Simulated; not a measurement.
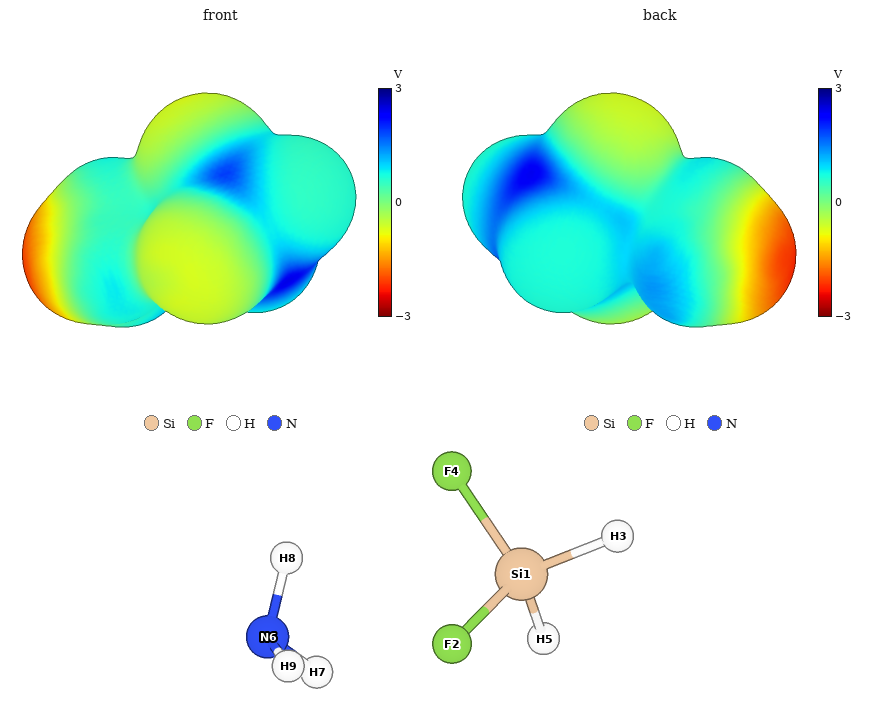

Figure. F$_{2}$H$_{2}$Si···NH$_{3}$. The molecular electrostatic potential painted on the density surface at 0.002 e/bohr³, seen from the front and from behind; the colour scale runs from red (negative) to blue (positive). The bare structure is drawn below in the same view.

The calculation used RKS B3LYP/def2-SVP.

```
atom    x (Å)    y (Å)    z (Å)
  Si   0.3762  -0.0012  -0.1361
   F   0.4306  -0.2771   1.4585
   H   1.7602   0.2171  -0.6080
   F  -0.4562   1.3659  -0.3802
   H  -0.3243  -1.1195  -0.7985
   N  -2.7636   0.0201   1.3920
   H  -2.8330  -0.7472   0.7218
   H  -2.5212   0.8558   0.8582
   H  -1.9610  -0.1818   1.9892
```

Which sites attract a positive test charge, and which a negative one?

A positive charge is drawn to the negative regions and a negative charge to the positive ones. The most negative region (about −2.1 V) lies over N6, the most positive (about +2.3 V) over Si1. N6 is a likely acceptor of a hydrogen bond.

Timing: the B3LYP/def2-SVP relaxation behind this (9 atoms in its input) needed 11 s (wall time) on 2 threads of Arm Neoverse V1, with a peak memory of 0.16 GiB. The host was shared, and the program was a development build.
